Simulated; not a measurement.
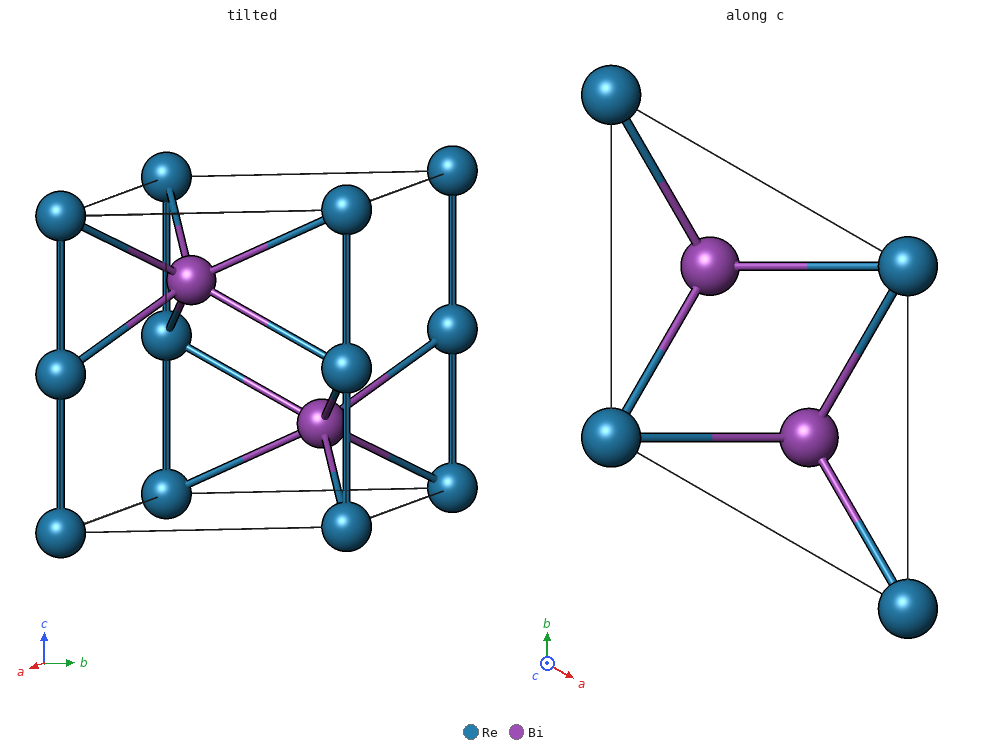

Drawn in the ball-and-stick manner and seen slightly off an axis and along the c axis. The frame is the conventional unit cell; atoms at its boundary are shown with their periodic copies.

ReBi, nickel arsenide (NiAs) type, space group P6_3/mmc (No. 194), a = 4.561 Å, b = 4.561 Å, c = 5.053 Å, α = 90.00°, β = 90.00°, γ = 120.00°. The structure was taken from a structure type filled with these elements by a generator (whether the compound takes this form wasn't checked). Earlier steps of the study, as a rule a relaxation of our own, may have changed the cell and positions, so they can lie some per cent off the listed ones. The program was used for an electronic-structure calculation on it.

This one geometry was computed with an electronic-structure code (DFT, plane waves, PAW) at four levels of theory: PBEsol, LDA, r2SCAN and PBE with spin-orbit coupling.

Which level gives the highest pressure at this volume, and what does that say about its equilibrium volume?

Answer. Highest: PBE with spin-orbit coupling (0.6 GPa), which points to the largest equilibrium volume. Lowest, with the smallest volume: LDA (-7.7 GPa). Levels within 0.5 GPa of each other can't be told apart.

How does the band gap change with the level of theory?

Answer. All levels give a metal.

Collect the results in a table.

Answer.
| level | cutoff (eV) | k-mesh of the run's cell | gap (eV) | pressure (GPa) |
| --- | --- | --- | --- | --- |
| PBEsol | 420 | 10×10×6 | metal | -5.1 |
| LDA | 420 | 10×10×6 | metal | -7.7 |
| r2SCAN | 500 | 10×10×6 | metal | -3.1 |
| PBE with spin-orbit coupling | 420 | 10×10×6 | metal | 0.6 |

Gaps are taken on the k-mesh, the band path or extra points of each run.

Wall times with 4 atoms in the input: LDA single point, 4.7 s; PBEsol single point, 5 s; r2SCAN single point, 15 s; PBE single point with spin-orbit coupling, 45 s. They ran on 2 threads of Arm Neoverse V2. Launch command: `dft run input.yaml --threads 2 --pin off --max-ram 2662MiB --backend cpu --events-out ev --progress --plain --runs-dir out`. The times give a sense of scale, and aren't a controlled comparison. The hosts were shared with other jobs. The program was a development build.
